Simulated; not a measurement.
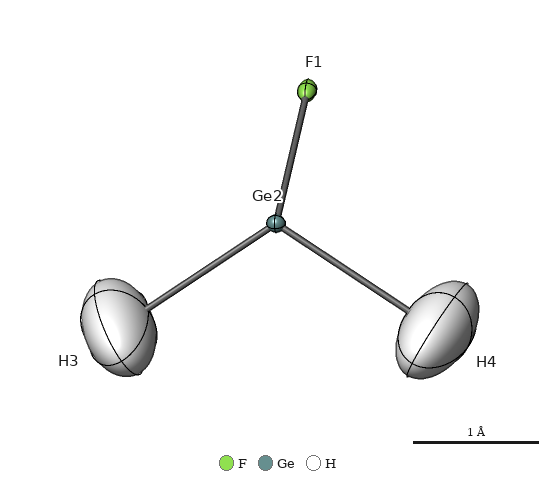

Displacement ellipsoids at the 50 % level, enlarged 2 times, from the internal vibrations of the free molecule (harmonic, no overall translation or rotation; no half-axis is drawn under 0.075 Å). State: neutral, doublet. Vibrations computed with UKS PBE0-D4/def2-TZVP. Temperature: 600 K.

Give the displacement parameters, one line for each set of equivalent atoms.

```json
{"atom": "F1", "U_eq (Å²)": "0.00056", "rms amplitudes (Å)": "0.007, 0.011, 0.039"}
{"atom": "Ge2", "U_eq (Å²)": "0.00005", "rms amplitudes (Å)": "0.004, 0.004, 0.011"}
{"atom": "H3, H4", "U_eq (Å²)": "0.0189", "rms amplitudes (Å)": "0.090, 0.116, 0.188"}
```

Run time: the PBE0-D4/def2-TZVP vibrational analysis behind this (4 atoms in its input) needed 15 s of wall time on 2 threads (processor not recorded). The program was a development build.
